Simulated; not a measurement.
# NbSi₂N₄ bilayer: how its atoms lie

NbSi₂N₄ bilayer; a = 2.951 Å in the plane. This is the relaxed structure, by PBE with D3(BJ) dispersion.

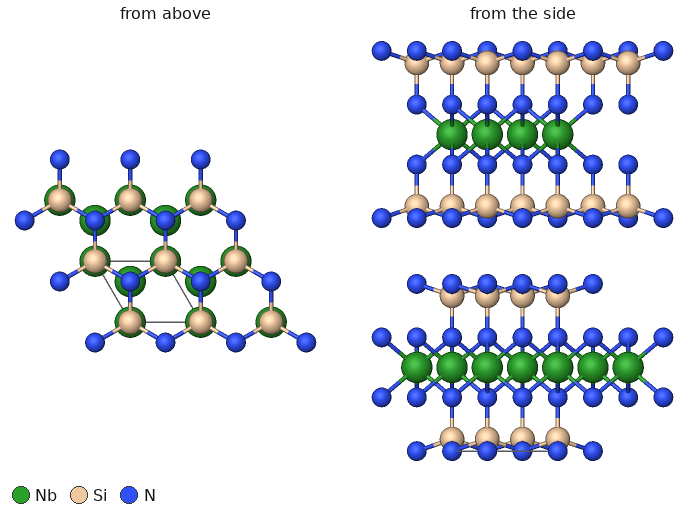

Two layers lie on one another. The gap between them, from the highest nuclei of one to the lowest of the next, measures 2.76 Å, and no bonds cross it. The closest atoms on its two sides are 3.24 Å apart. Each Nb has six N neighbours, 2.12 Å away, at the corners of a trigonal prism. Around each Si lie four N, at the corners of a tetrahedron, 1.75–1.78 Å away. Seen from above, the lower neighbours of Nb hide right under the upper ones, as in any trigonal prism that stands upright.

The run (cell relaxation, PBE-D3(BJ), spin-polarised, NbSi2N4, 14 atoms, k-mesh 12×12×1, cutoff 420 eV) took 4.6 min on 8 threads of Arm Neoverse V1, shared host.
